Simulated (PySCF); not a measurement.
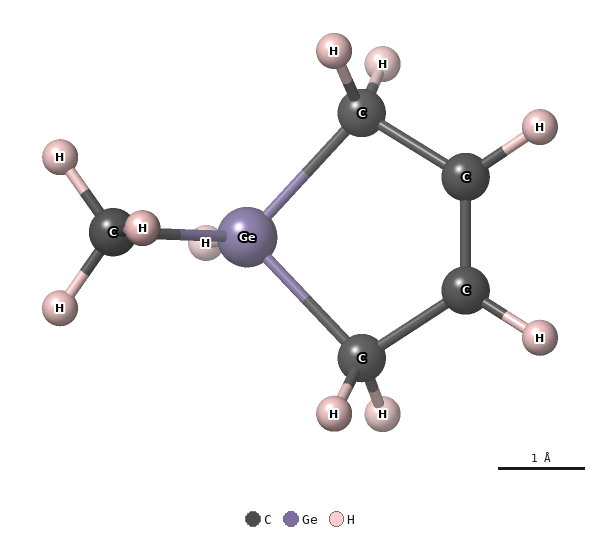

**Figure 1.** The input geometry (ball-and-stick view, seen on its broad side). Sticks mark near contacts. Bond lengths as drawn: C–C 1.32 to 1.50 Å, C–Ge 1.98 to 1.99 Å, C–H 1.08 to 1.09 Å and Ge–H 1.52 Å.

**C$_{5}$H$_{10}$Ge: excited-state calculation**

- system: C$_{5}$H$_{10}$Ge, SMILES [CH3][GeH]1[CH2]C=C[CH2]1
- method: TDA PBE0/pcseg-1, vertical, gas phase, core orbitals frozen in the response (PySCF 2.14.0)

The geometry comes from this level: GFN2-xTB. It belongs to a series of runs on one base structure; here: PBE0/pcseg-1; 1 states, TDA.

The input:
```
{"job": {"kind": "uv", "xc": "PBE0", "basis": "pcseg-1", "nstates": 1, "ntriplets": 2, "tda": true}, "charge": 0, "multiplicity": 1}
C      2.291818     0.660654     0.156568
Ge     0.767372    -0.458722    -0.430274
C     -0.723220     0.565795    -1.262697
C     -1.850538     0.388953    -0.290359
C     -1.705071    -0.370429     0.782469
C     -0.409528    -1.074592     1.053182
H      1.928151     1.473530     0.779107
H      3.003113     0.077250     0.733260
H      2.812278     1.086542    -0.695821
H      1.273708    -1.593159    -1.302190
H     -1.012777     0.189199    -2.244724
H     -0.496896     1.626082    -1.388034
H     -2.779603     0.902532    -0.498648
H     -2.509430    -0.507127     1.492789
H     -0.032132    -0.803181     2.040682
H     -0.564843    -2.154384     1.063281
```

The first line tells a small driver script what to run in PySCF; the rest is the geometry in Å.

Launch command:
```bash
OMP_NUM_THREADS=1 python <driver script> task.json out
```

What the program printed:
```
coarse grid: 58040 points
cycle   1  E = -2272.7029017504  dE = -9.555e-02  |g| = 4.484e-01  |ddm| = 3.938e+00
cycle   2  E = -2272.6876632480  dE =  1.524e-02  |g| = 5.043e-01  |ddm| = 9.699e-01
cycle   3  E = -2272.7572297564  dE = -6.957e-02  |g| = 3.341e-02  |ddm| = 5.310e-01
cycle   4  E = -2272.7574893797  dE = -2.596e-04  |g| = 1.451e-02  |ddm| = 5.554e-02
cycle   5  E = -2272.7575402080  dE = -5.083e-05  |g| = 4.849e-03  |ddm| = 1.975e-02
cycle   6  E = -2272.7575465637  dE = -6.356e-06  |g| = 7.629e-04  |ddm| = 5.294e-03
final grid: 122800 points
cycle   7  E = -2272.7575380820  dE = -2.601e-08  |g| = 7.962e-04  |ddm| = 2.714e-03
cycle   8  E = -2272.7575380284  dE =  5.368e-08  |g| = 9.138e-04  |ddm| = 1.977e-03
cycle   9  E = -2272.7575382608  dE = -2.325e-07  |g| = 9.675e-05  |ddm| = 1.009e-03
cycle  10  E = -2272.7575382634  dE = -2.544e-09  |g| = 1.074e-05  |ddm| = 1.157e-04
cycle  11  E = -2272.7575382634  dE = -2.365e-11  |g| = 4.735e-06  |ddm| = 1.540e-05
```

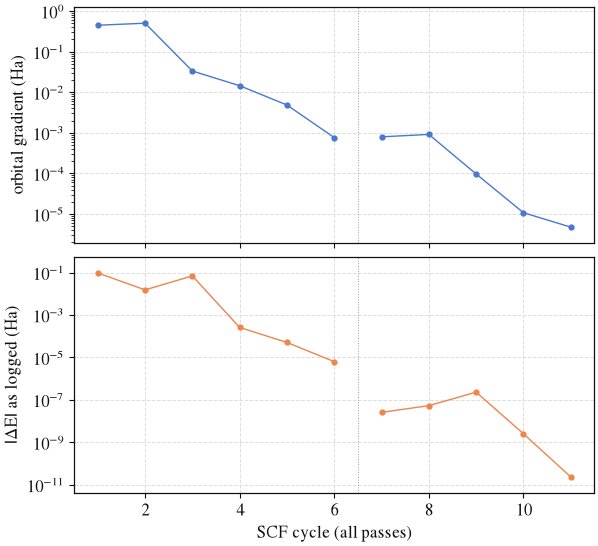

**Figure 2.** Convergence of the self-consistent field: orbital gradient and size of the energy change against the SCF cycle. The dotted line marks the change from a coarse to the final integration grid. The first 6 cycles use a coarse grid, the final grid takes over at cycle 7, and the field converges after 11 cycles in all.

```
converged SCF energy = -2272.7575382634

Static polarisability (au): isotropic 78.763, principal 63.738 83.618 88.934

Singlet excitations
state   eV       nm        f      main configurations
  1   7.1687    173.0   0.00132   H-1->L 0.93

Triplet excitations (Tamm-Dancoff, eV): 4.4890 7.0082
```

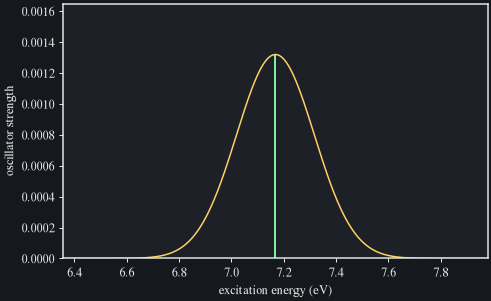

**Figure 3.** Computed excitations as sticks (degenerate states added up, dark ones marked on the axis), with a Gaussian envelope of 0.35 eV full width at half maximum, scaled to the tallest. Of the 1 states the lowest lies at 7.17 eV (f = 0.001); the strongest line is at 7.17 eV, or 173 nm (f = 0.001).

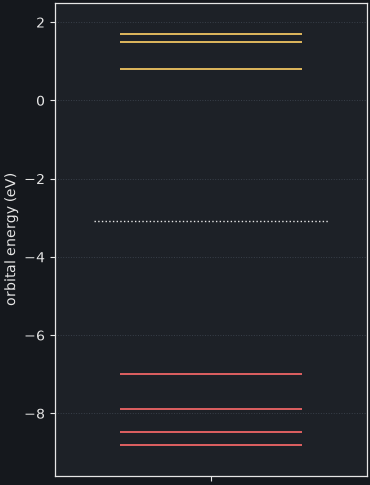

**Figure 4.** Orbital energies near the frontier; the dotted line parts filled from empty levels, and levels within 0.02 eV of each other stand side by side. Highest filled −6.99 eV, lowest empty 0.80 eV, 7.79 eV apart.

Summary:

```csv
quantity,value
outcome,converged
total energy,−2272.757538 hartree
HOMO,−6.99 eV
LUMO,0.80 eV
dipole moment,0.48 D
mean polarisability,78.76 a.u.
lowest singlet excitation,7.17 eV
hardware,"1 CPU thread, shared host"
wall time,16 s
peak memory,0.76 GiB
```

Notes:

Settings chosen away from the usual ones: PBE0/pcseg-1; 1 states, TDA. Spin–orbit coupling is left out, which matters for the heavy atoms.

Hardware used: one thread of Arm Neoverse V2. The machine was shared with other jobs.
